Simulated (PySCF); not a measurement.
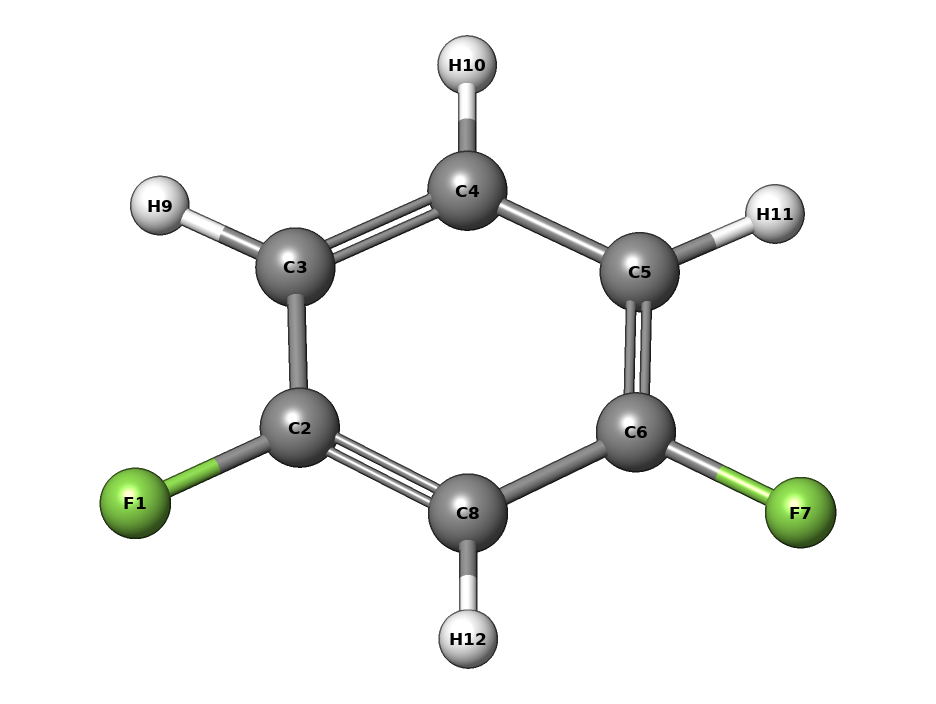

The geometry was computed by an optimisation with PBE0-D3(BJ)/def2-TZVP. No frequency run is at hand to confirm it as a minimum. Properties computed with B3LYP/pcJ-2 indirect spin-spin coupling, non-relativistic, gas phase (PySCF 2.14.0). Isotopes: 13C, 19F, 1H.

Give the spin–spin coupling constants of these pairs, with the number of bonds between them: F1/C2, C6/F7, F1/C8, F1/C3, F7/C8, F1/C4, F1/H12, C2/F7, C4/F7, F7/H11, F7/H12.

```json
{"pair": "F1, C2", "bonds apart": "1", "J (Hz)": "−315.4"}
{"pair": "C6, F7", "bonds apart": "1", "J (Hz)": "−315.5"}
{"pair": "F1, C8", "bonds apart": "2", "J (Hz)": "23.6"}
{"pair": "F1, C3", "bonds apart": "2", "J (Hz)": "20.1"}
{"pair": "F7, C8", "bonds apart": "2", "J (Hz)": "23.6"}
{"pair": "F1, C4", "bonds apart": "3", "J (Hz)": "8.3"}
{"pair": "F1, H12", "bonds apart": "3", "J (Hz)": "10.4"}
{"pair": "C2, F7", "bonds apart": "3", "J (Hz)": "9.4"}
{"pair": "C4, F7", "bonds apart": "3", "J (Hz)": "8.2"}
{"pair": "F7, H11", "bonds apart": "3", "J (Hz)": "9.3"}
{"pair": "F7, H12", "bonds apart": "3", "J (Hz)": "10.4"}
```

Density functionals are unreliable for couplings to fluorine, so those rows may be far off.

Run time: a run of the B3LYP/pcJ-2 indirect spin-spin coupling calculation behind this (12 atoms in its input) took 2 min (wall time) on 2 threads of Intel Xeon Platinum 8259CL, with a peak memory of 2.6 GiB. The host was shared with other jobs.
